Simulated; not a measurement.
# Glassy 66SiO2-6Al2O3-14Na2O-14Li2O (mol %) (109 atoms): where an added charge goes, part 2 of 4

Aim: add and remove one electron in glassy 66SiO2-6Al2O3-14Na2O-14Li2O (mol %) (109 atoms), with atoms held and relaxed, and read trapping energy and localisation.

Kohn-Sham DFT, PBE, PAW (set soft_2), plane waves.

The cell: 23 Si, 4 Al, 10 Na, 10 Li and 62 O. The quench rate of 50 K/ps is orders of magnitude faster than experiment. The starting topology of bonds comes from the classical model. The Brillouin zone is sampled at Γ only, in a cell whose shortest periodic width is 11 Å.

So far. Step 2 (Single point at the start): The r.m.s. force at the start is 0.87 eV/Å. Step 3 (Relaxation): The relaxation converged after 21 steps, 6.23 eV below its start, with a largest force component of 0.036 eV/Å.

## 4. Single point at the relaxed geometry

One more single point at the end of the walk gives the fuller output and checks the residual forces.

Contents of input.yaml:

```yaml
crystal:
  lattice:
    - [11.07229, 0.0, 0.0]
    - [0.0, 11.07229, 0.0]
    - [0.0, 0.0, 11.07229]
  atoms:
    - { symbol: Si, position: [0.01255, 0.46942, 0.18066] }
    - { symbol: Si, position: [0.23952, 0.33944, 0.2773] }
    - { symbol: Si, position: [0.60105, 0.16117, 0.07126] }
    - { symbol: Si, position: [0.61674, 0.44514, 0.47545] }
    - { symbol: Si, position: [0.24637, 0.71074, 0.37116] }
    - { symbol: Si, position: [0.97275, 0.88188, 0.90533] }
    [... 97 atom lines left out ...]
    - { symbol: O, position: [0.54679, 0.08059, 0.41976] }
    - { symbol: O, position: [0.08242, 0.84123, 0.00576] }
    - { symbol: O, position: [0.16304, 0.10049, 0.42209] }
    - { symbol: O, position: [0.94692, 0.25309, 0.51628] }
    - { symbol: O, position: [0.9422, 0.57737, 0.25226] }
    - { symbol: O, position: [0.57456, 0.73124, 0.40595] }
kpoints:
  mp_grid: { grid: [1, 1, 1] }
hamiltonian:
  xc: pbe
scf:
  occupations: { method: gaussian, width: 0.025 }
output:
  forces: true
  stress: true
  populations: true
  dos:
    method: { smearing: { sigma: 0.15 } }
    de: 0.1
    projected: { site_lists: { Al: [Al], Li: [Li], Na: [Na], O: [O], Si: [Si] } }
  eigenvalues: true
  write_density: true
  write_potential: true
  volumetric_format: npy
```

On the command line:

```
$ dft run input.yaml --threads 4 --pin off --max-ram 8192MiB --backend cpu --events-out ev --progress --plain --runs-dir out
```

Numbers of over 12 decimals in the logs are rounded to 6 here.

Log:

```text
[...]
Crystal: 109 atoms, lattice volume = 1357.414 Å³
Basis set: ecut = 420 eV, 26745 PW (Γ), exchange–correlation on 150×150×150 points (8 copies of the dense FFT grid, shifted against one another)
Bands: 407, of which v1, the nominal top of the filled ones, is band 298 counted from 1 (297 counted from 0)
Symmetry: 1 space group operations
[...]
k-points: 1
[...]
SCF iter   1: F=—  HF=-68987.091522 eV  |F-HF|=—  |Δ(HF+E_count)|=         —  Δρ=1.91e-3  dr2=8.22e-2  ethr=1.77e-3  ⟨swp⟩=6.0  Hψ=1761  notcnv=0  defer=39
[...]
SCF iter   9: F=-68987.085037 eV  HF=-68987.085037 eV  |F-HF|=1.64e-9  |Δ(HF+E_count)|=   6.47e-8  Δρ=2.11e-6  dr2=5.19e-8  ethr=1.68e-11  ⟨swp⟩=17.0  Hψ=3319  notcnv=0
SCF 1 converged in 9 iterations: F = -68987.085037 eV  dr2 = 5.19e-8
[...]
WARN: The input density's exchange-correlation potential varies sharply where the density is thin. Do not read a vacuum level from v_tot or v_xc, or from such a field of the output density. On a cell that repeats whose density bears no net charge and no dipole along the vacuum's axis use v_es (v_loc + v_h of the components); [...]
SCF converged after 9 iterations
Free energy (F): -68987.085037 eV
[...]
Internal energy: -68987.085037 eV  (E = F + TS)
E sigma→0 (E₀):  -68987.085037 eV
Fermi energy:    5.807141 eV
[...]
--- Forces (eV/Å), atoms counted from 1 ---
  atom   1  Si     0.00338005    -0.00343090    -0.00072269
  atom   2  Si    -0.00202772     0.00541174     0.00053326
  atom   3  Si    -0.00933632    -0.01223647    -0.01160250
  atom   4  Si    -0.01291346     0.02591279    -0.01388236
  atom   5  Si     0.00636161     0.00504984    -0.00648412
  atom   6  Si     0.00139604     0.01076301     0.01456609
  atom   7  Si    -0.00258282    -0.01295624     0.01880466
  atom   8  Si    -0.01718480    -0.00081121     0.00379844
  atom   9  Si    -0.01417266    -0.01264564    -0.01310868
  atom  10  Si     0.00810591    -0.00012914    -0.00966041
  atom  11  Si    -0.00227636     0.01562833     0.00848504
  atom  12  Si     0.01042103     0.00477996    -0.00851766
  atom  13  Si     0.00785810    -0.00832928    -0.01152498
  atom  14  Si    -0.00454235    -0.00874757    -0.00886527
[...]
atom 108  O      0.00391763    -0.00268876     0.00187748
  atom 109  O      0.00272815    -0.00480797    -0.00822643
  max |Σ_I F_I| component: 1.43e-4 eV/Å
--- Stress (GPa, compression-positive) ---
        2.061257      -0.093887      -0.583048
       -0.093884       3.332192      -0.277677
       -0.583044      -0.277679       0.341208
  P = ⅓ Tr σ = 1.9116 GPa (19.116 kbar)
--- Band table (eV) ---
[...]
--- Löwdin populations: 109 sites ---
  site symbol       q [e]
     0     Si      2.2865
     1     Si      2.2655
     2     Si      2.3480
[...]
108      O      6.9268
  spilling = 0.010718 (of n_electrons = 596.000000)
```

Wall time 43 s (4 threads of Arm Neoverse N1, shared host); peak memory 1.9 GiB.

The program notes that the exchange-correlation potential is rough where the density is thin.

Read from the output:

```yaml
free_energy: -68987.0850 eV
free_energy_per_atom: -632.9090 eV/atom
scf_cycles: 9
pressure: 1.912 GPa
r_m_s_force_component: 0.00723 eV/Å
longest_force: 0.03806 eV/Å
fermi_energy: 5.807 eV
spacing_of_highest_filled_and_lowest_empty_level: 2.997 eV
spilling_of_the_projection: 0.01072
```

Löwdin charges by element (they lack the spilled electrons, 0.059 e an atom on average):

```csv
element,coordination,atoms,mean charge (e),spread,least,most
Al,all,4,1.29,0.0414,1.23,1.34
Li,all,10,0.797,0.0156,0.771,0.825
Na,all,10,0.815,0.0099,0.799,0.830
O,all,62,-0.863,0.0843,-1.10,-0.747
Si,all,23,1.68,0.0495,1.55,1.75
```

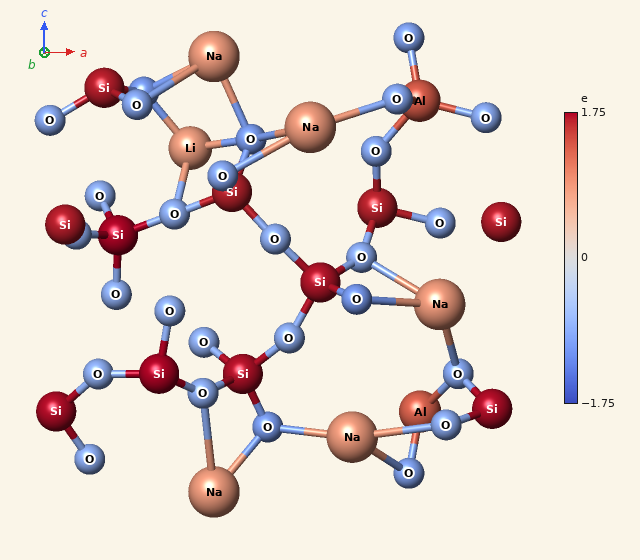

Atoms coloured by Löwdin charge. Drawn is a slice 4 Å thick, seen along the normal of the ac plane. Bonds to atoms that aren't drawn are left out.

Density of states as counts of states in windows of 1 eV (from the Fermi level), total and the larger projections:

```csv
from (eV),to (eV),total,O p,Si p
-18,-17,2.1,0.0,0.3
-17,-13,0.0,0.0,0.0
-13,-12,2.3,1.5,0.1
-12,-11,11.4,7.5,0.7
-11,-10,12.3,8.5,1.1
-10,-9,18.7,13.6,2.6
-9,-8,27.1,20.8,4.6
-8,-7,25.8,20.0,2.9
-7,-6,47.5,39.3,3.8
-6,-5,63.5,56.2,2.8
-5,-4,75.2,70.0,1.6
-4,-3,63.1,59.6,1.2
-3,-2,21.1,20.3,0.3
-2,-1,4.0,3.7,0.1
-1,1,0.0,0.0,0.0
1,2,2.0,0.0,0.0
2,3,3.2,0.4,0.4
3,4,12.7,1.4,1.6
4,5,28.0,3.1,6.6
```

Between -26 and -18 eV lie 182 more states.

The stored curve holds about 556 of the 596 electrons; the rest, give or take the few that broadening carries across the Fermi level, lie in deeper levels below its range.

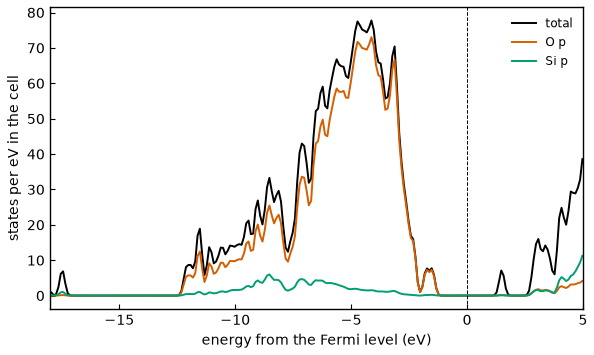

Total and projected density of states, with the broadening of the input.

The levels nearest the highest filled one (over half full), pooled over k-points and spins:

```csv
level less the highest filled one (eV),occupation
-1.06,2
-1.04,2
-0.835,2
-0.786,2
-0.265,2
0,2
3.00,0
4.38,0
4.54,0
4.60,0
4.82,0
4.93,0
```

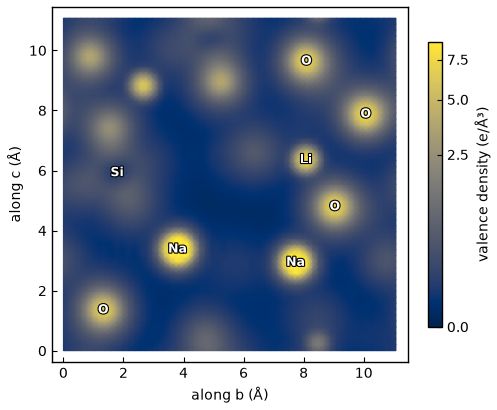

Valence density in the bc plane at fractional x = 0.587, with atoms of Si and Na and Li and O within 0.2 Å of it. It is the smooth field of the valence electrons, not physical close to the nuclei. The map starts off the cell's origin, so that atoms lie inside it. The colour scale is stretched toward low values.

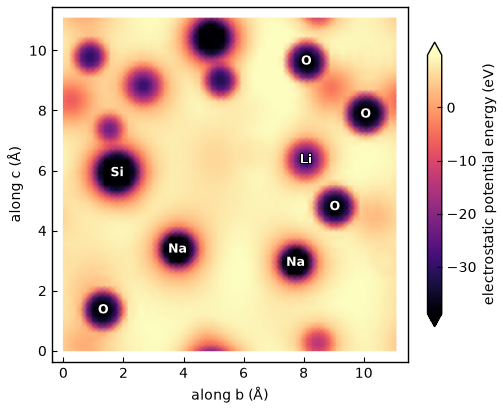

Electrostatic potential energy in the bc plane at fractional x = 0.587, with atoms of Si and Na and Li and O within 0.2 Å of it. With pseudopotentials it is smooth inside the atoms' cores, unlike the true potential. The map starts off the cell's origin, so that atoms lie inside it.

The highest filled and lowest empty levels differ by 3.00 eV (at Γ alone); a semilocal functional tends to put such gaps too low. In a disordered cell it changes from sample to sample, and tail or defect levels can set it. Mean Löwdin charges: Al +1.29, Li +0.80, Na +0.82, O -0.86, Si +1.68 e (they miss 1.1 % of the electrons, so they add up to more than the cell's charge).

## 5. An extra electron, atoms held

The electron count changes by one with the atoms held: a vertical process, on a uniform background, with spin and a narrow Fermi–Dirac smearing. Its energy against the neutral cell hangs on the program's zero of potential.

Contents of input.yaml:

```yaml
crystal:
  lattice:
    - [11.07229, 0.0, 0.0]
    - [0.0, 11.07229, 0.0]
    - [0.0, 0.0, 11.07229]
  atoms:
    [... the 109 atom lines of step 4 ...]
total_charge: -1
kpoints:
  mp_grid: { grid: [1, 1, 1] }
hamiltonian:
  xc: pbe
scf:
  occupations: { method: fermi_dirac, width: 0.01 }
  lower_state_search: "off"
output:
  forces: true
  stress: true
  populations: intrinsic
  dos:
    method: { smearing: { sigma: 0.1 } }
    de: 0.1
    projected: { site_lists: { Al: [Al], Li: [Li], Na: [Na], O: [O], Si: [Si] } }
  eigenvalues: true
  write_density: true
  write_potential: true
  volumetric_format: npy
magnetization:
  spin_polarized: true
  initial_magnetization: 1
```

Log:

```text
[...]
Crystal: 109 atoms, lattice volume = 1357.414 Å³
Basis set: ecut = 420 eV, 26745 PW (Γ), exchange–correlation on 150×150×150 points (8 copies of the dense FFT grid, shifted against one another)
Bands: 408, of which v1, the nominal top of the filled ones, is band 299 counted from 1 (298 counted from 0)
Symmetry: 1 space group operations
[...]
k-points: 1
[...]
Starting moments: Σ|m| = 1 μB on 109 of 109 sites
[...]
SCF iter   1: F=—  HF=-69046.555374 eV  |F-HF|=—  |Δ(HF+E_count)|=         —  Δρ=5.30e-2 (↑5.23e-2 ↓5.30e-2)  dr2=1.93e2  dr2_m=2.40e-2  M=1.000 μB ∫|m|=1.007 μB  β_m=1.00  ethr=3.10e-3  ⟨swp⟩=7.0  Hψ=3491  notcnv=0  defer=76
[...]
spin=Collinear: Resta preconditioning applied to the charge; magnetization (m = ρ↑ − ρ↓) channel mixes plain (no charge-response kernel on spin).
SCF iter   2: F=—  HF=-69002.955427 eV  |F-HF|=—  |Δ(HF+E_count)|=         —  Δρ=2.80e-2 (↑2.79e-2 ↓2.80e-2)  dr2=6.77e1  dr2_m=9.80e-4  M=1.000 μB ∫|m|=1.031 μB  β_m=0.30  ethr=3.10e-3  ⟨swp⟩=2.5  Hψ=1517  notcnv=0  defer=206
[...]
SCF iter   8: F=—  HF=-68979.801695 eV  |F-HF|=—  |Δ(HF+E_count)|=   1.08e-2  Δρ=3.90e-4 (↑3.90e-4 ↓3.66e-4)  dr2=4.49e-3  dr2_m=5.74e-4  M=0.747 μB ∫|m|=0.772 μB  β_m=0.30  ethr=3.12e-6  ⟨swp⟩=3.0  Hψ=1225  notcnv=0  defer=206
[...]
spin-set hold released at iteration 8 (site moments contracting): the magnetisation degrees of freedom join the quasi-Newton model from the next iteration; the mixer history was flushed
SCF iter   9: F=—  HF=-68979.804151 eV  |F-HF|=—  |Δ(HF+E_count)|=   2.46e-3  Δρ=2.90e-4 (↑2.90e-4 ↓2.53e-4)  dr2=2.85e-3  dr2_m=3.04e-4  M=0.739 μB ∫|m|=0.764 μB  β_m=0.65  ethr=7.52e-7  ⟨swp⟩=2.0  Hψ=894  notcnv=0  defer=206
SCF iter  10: F=—  HF=-68979.809133 eV  |F-HF|=—  |Δ(HF+E_count)|=   4.98e-3  Δρ=7.76e-5 (↑7.76e-5 ↓6.92e-5)  dr2=4.52e-4  dr2_m=1.32e-5  M=0.685 μB ∫|m|=0.712 μB  β_m=0.74  ethr=4.78e-7  ⟨swp⟩=2.5  Hψ=1206  notcnv=0  defer=206
[...]
SCF iter  19: F=-68979.807556 eV  HF=-68979.807556 eV  |F-HF|=5.68e-9  |Δ(HF+E_count)|=   2.10e-7  Δρ=9.02e-7 (↑8.41e-7 ↓9.02e-7)  dr2=2.17e-8  dr2_m=2.68e-9  M=0.409 μB ∫|m|=0.424 μB  β_m=0.85  ethr=1.33e-11  ⟨swp⟩=7.0  Hψ=5102  notcnv=0
SCF iter  20: F=-68979.807556 eV  HF=-68979.807556 eV  |F-HF|=2.39e-9  |Δ(HF+E_count)|=   3.46e-8  Δρ=3.95e-7 (↑3.95e-7 ↓3.86e-7)  dr2=6.27e-9  dr2_m=1.97e-10  M=0.407 μB ∫|m|=0.421 μB  ethr=3.64e-12  ⟨swp⟩=6.0  Hψ=4984  notcnv=0
SCF 1 converged in 20 iterations: F = -68979.807556 eV  dr2 = 6.27e-9
[...]
SCF converged after 20 iterations
Magnetization: 0.4065 μB (298.7033 up, 298.2967 down)
Absolute magnetization: 0.4215 μB (∫|ρ↑−ρ↓|, with the PAW one-centre terms)
[...]
Per-site moments (μB) at R_I (Å): [(0.000322113, 0.663574), (0.000599547, 0.670805), (0.000388681, 0.655557), (0.000329374, 0.665909), (0.000965719, [...]
Free energy (F): -68979.807556 eV
[...]
Internal energy: -68979.795394 eV  (E = F + TS)
E sigma→0 (E₀):  -68979.801475 eV
Entropy (-TS):   -0.012162 eV (-0.112 meV/atom)
Fermi energy:    7.272651 eV
[...]
Σ components = -68979.807556   (vs F -68979.807556, Δ=0.00e0)
--- Forces (eV/Å), atoms counted from 1 ---
  atom   1  Si     0.04309283    -0.04788663    -0.01018591
  atom   2  Si     0.02991874    -0.11578810    -0.03637053
  atom   3  Si    -0.12442687     0.00403957    -0.07646447
  atom   4  Si    -0.01340464    -0.03790877    -0.05407480
[...]
atom 109  O      0.00176239    -0.01989206     0.01694800
  max |Σ_I F_I| component: 4.59e-5 eV/Å
--- Stress (GPa, compression-positive) ---
        2.196097      -0.108377      -0.549129
       -0.108373       3.450882      -0.274280
       -0.549125      -0.274282       0.608184
  P = ⅓ Tr σ = 2.0851 GPa (20.851 kbar)
--- Band table (eV) ---
[...]
--- intrinsic populations: 109 sites ---
  site symbol       q [e]    m [muB]
     0     Si      2.3078     0.0017
     1     Si      2.2914     0.0032
     2     Si      2.3683     0.0020
[...]
108      O      7.0392     0.0007
  spilling = 0.000000 (of n_electrons = 597.000000)
```

Run time: 2.7 min. Hardware: 4 threads; peak memory 3.1 GiB; 11 min of CPU time.

An extra electron, atoms held: the energy stands 7.28 eV above that of the reference, with a moment of 0.41 μB. An odd electron should give 1 μB; this run ended with the carrier shared between both spins.

The levels nearest the highest filled one (over half full), pooled over k-points and spins:

```csv
level less the highest filled one (eV),occupation
-3.33,1
-3.07,1
-3.07,1
0,0.703
0.0173,0.297
1.39,0
1.41,0
1.55,0
```

## 6. An extra electron, atoms relaxed

The atoms now respond to the charge; the energy gained comes from screening by the atoms, from trapping if the charge localises, and from any strain left in the reference.

input.yaml, the sections that differ from step 5:

```yaml
output:
  forces: true
relax:
  f_tol: 0.05
  max_steps: 90
# crystal, total_charge, kpoints, hamiltonian, scf, magnetization: as in step 5
```

Log:

```text
[...]
Crystal: 109 atoms, lattice volume = 1357.414 Å³
Basis set: ecut = 420 eV, 26745 PW (Γ), exchange–correlation on 150×150×150 points (8 copies of the dense FFT grid, shifted against one another)
Bands: 408, of which v1, the nominal top of the filled ones, is band 299 counted from 1 (298 counted from 0)
Symmetry: 1 space group operations
[...]
k-points: 1
[...]
Starting moments: Σ|m| = 1 μB on 109 of 109 sites
[...]
SCF iter   1: F=—  HF=-69046.555374 eV  |F-HF|=—  |Δ(HF+E_count)|=         —  Δρ=5.30e-2 (↑5.23e-2 ↓5.30e-2)  dr2=1.93e2  dr2_m=2.40e-2  M=1.000 μB ∫|m|=1.007 μB  β_m=1.00  ethr=3.10e-3  ⟨swp⟩=7.0  Hψ=3491  notcnv=0  defer=76
[...]
SCF iter   2: F=—  HF=-69002.955433 eV  |F-HF|=—  |Δ(HF+E_count)|=         —  Δρ=2.80e-2 (↑2.79e-2 ↓2.80e-2)  dr2=6.77e1  dr2_m=9.80e-4  M=1.000 μB ∫|m|=1.031 μB  β_m=0.30  ethr=3.10e-3  ⟨swp⟩=2.5  Hψ=1517  notcnv=0  defer=206
[...]
SCF iter   8: F=—  HF=-68979.799081 eV  |F-HF|=—  |Δ(HF+E_count)|=   8.12e-3  Δρ=3.90e-4 (↑3.90e-4 ↓3.66e-4)  dr2=4.49e-3  dr2_m=5.74e-4  M=0.747 μB ∫|m|=0.772 μB  β_m=0.30  ethr=3.12e-6  ⟨swp⟩=2.0  Hψ=1426  notcnv=0  defer=206
[...]
SCF iter  10: F=—  HF=-68979.806539 eV  |F-HF|=—  |Δ(HF+E_count)|=   4.98e-3  Δρ=7.81e-5 (↑7.81e-5 ↓7.01e-5)  dr2=4.56e-4  dr2_m=1.32e-5  M=0.685 μB ∫|m|=0.712 μB  β_m=0.73  ethr=4.78e-7  ⟨swp⟩=2.5  Hψ=1206  notcnv=0  defer=206
[...]
SCF iter  15: F=-68979.807545 eV  HF=-68979.807543 eV  |F-HF|=1.85e-6  |Δ(HF+E_count)|=   1.63e-5  Δρ=1.01e-5 (↑9.56e-6 ↓1.01e-5)  dr2=1.29e-6  dr2_m=8.67e-7  M=0.472 μB ∫|m|=0.490 μB  β_m=0.93  ethr=1.17e-9  ⟨swp⟩=1.0  Hψ=2124  notcnv=0
SCF iter  16: F=-68979.807553 eV  HF=-68979.807553 eV  |F-HF|=5.34e-7  |Δ(HF+E_count)|=   9.62e-6  Δρ=5.05e-6 (↑4.57e-6 ↓5.05e-6)  dr2=2.56e-7  dr2_m=2.27e-7  M=0.440 μB ∫|m|=0.456 μB  ethr=2.16e-10  ⟨swp⟩=1.0  Hψ=2409  notcnv=0
SCF 1 converged in 16 iterations: F = -68979.807553 eV  dr2 = 2.56e-7
[...]
relax step   1: F+E_penalty+E_count = -68979.80755328 eV  Δ(F+E_penalty+E_count) = +0.000e0 eV  max|allowed force component| = 2.025e-1 eV/Å  Δτ_max = 0.0000 Å  (16 SCF iters, dr2 threshold 6.25e-5 eV, accepted)
[...]
relax step   2: F+E_penalty+E_count = -68979.81851131 eV  Δ(F+E_penalty+E_count) = -1.096e-2 eV  max|allowed force component| = 1.325e-1 eV/Å  Δτ_max = 0.0301 Å  (11 SCF iters, dr2 threshold 2.56e-6 eV, accepted)
[...]
relax step   3: F+E_penalty+E_count = -68979.82598025 eV  Δ(F+E_penalty+E_count) = -7.469e-3 eV  max|allowed force component| = 3.992e-2 eV/Å  Δτ_max = 0.0347 Å  (10 SCF iters, accepted)
SCF converged after 10 iterations
Magnetization: 0.6621 μB (298.8310 up, 298.1690 down)
Absolute magnetization: 0.6876 μB (∫|ρ↑−ρ↓|, with the PAW one-centre terms)
[...]
Per-site moments (μB) at R_I (Å): [(0.000500459, 0.663820), (0.000999268, 0.671578), (0.000628531, 0.655570), (0.000483042, 0.665704), (0.00164418, 0.662346), [...]
Free energy (F): -68979.825980 eV
[...]
Internal energy: -68979.816895 eV  (E = F + TS)
E sigma→0 (E₀):  -68979.821438 eV
Entropy (-TS):   -0.009085 eV (-0.083 meV/atom)
Fermi energy:    7.237138 eV
[...]
Σ components = -68979.825980   (vs F -68979.825980, Δ=0.00e0)
--- Forces (eV/Å), atoms counted from 1 ---
  atom   1  Si     0.00662632    -0.01866581    -0.00167234
  atom   2  Si    -0.00068616    -0.00091222     0.00131633
  atom   3  Si    -0.01559983     0.00005048    -0.01388682
  atom   4  Si     0.00104824     0.00029544     0.00176879
[...]
atom 109  O      0.00299021     0.00257190     0.00000866
  max |Σ_I F_I| component: 1.13e-4 eV/Å
--- Relaxed structure (3 steps of the walk, 3 accepted, 0 SCFs on fresh bases) ---
  F+E_penalty+E_count = -68979.82598025 eV   max|allowed force component| = 3.992e-2 eV/Å
  atoms:
    - { symbol: Si, position: [0.012679, 0.469621, 0.180787] }
    - { symbol: Si, position: [0.239904, 0.339442, 0.276801] }
    - { symbol: Si, position: [0.600690, 0.161174, 0.071185] }
    - { symbol: Si, position: [0.616626, 0.445088, 0.475594] }
[...]
- { symbol: O, position: [0.575185, 0.730927, 0.406056] }
```

Elapsed: 3.4 min, on 4 threads; peak memory 3 GiB; 13 min of CPU time.

The relaxation converged after 3 steps, 0.0184 eV below its start, with a largest force component of 0.040 eV/Å.

An extra electron, atoms relaxed: the energy stands 7.26 eV above that of the reference, with a moment of 0.66 μB.

(Part 2 of 4 ends here.)

[Logs are printed without paths, hosts, clocks, repeated set-up lines and the standing remarks that a program may print on its own settings, such as how far it seeks lower states.]

[Hosts, paths, dates, database ids (printed as entryN), source tags and the programs' standing remarks are cut or masked in the printed files.]
